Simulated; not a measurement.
# WTeS: electron bands

A single layer of WTeS with a hexagonal cell, 3.4 Å from its lowest to its highest nuclei, with a = 3.285 Å in the plane. The bands below were calculated with the PBEsol functional (a plane-wave cutoff of 420 eV and 6 × 6 × 1 k-points). Dots are the computed points. Zero is the top of the valence band.

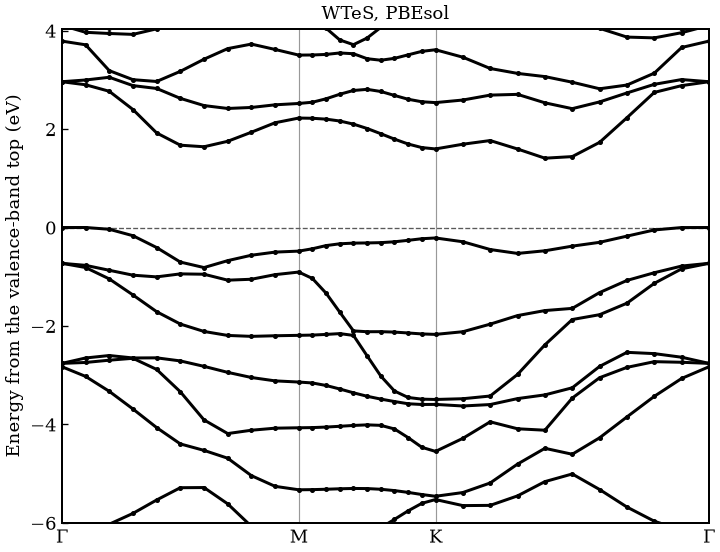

On the lines shown, the highest filled state is at Γ, the lowest empty one between K and Γ (about 40 % of the way from K). That makes an indirect gap of 1.41 eV. Vertical transitions start at 1.81 eV, at K. Gaps from PBEsol tend to fall short of measured ones, often by a third or more. Spin–orbit coupling is left out.

| point | highest filled (eV) | lowest empty (eV) | difference (eV) |
| --- | --- | --- | --- |
| Γ | 0.00 | 2.96 | 2.96 |
| M | −0.48 | 2.22 | 2.70 |
| K | −0.21 | 1.60 | 1.81 |

Cost of the run (SCF and bands, PBEsol, TeWS, 3 atoms, k-mesh 6×6×1, cutoff 420 eV): 4.8 s of wall time on 4 threads of Arm Neoverse V1, shared host.
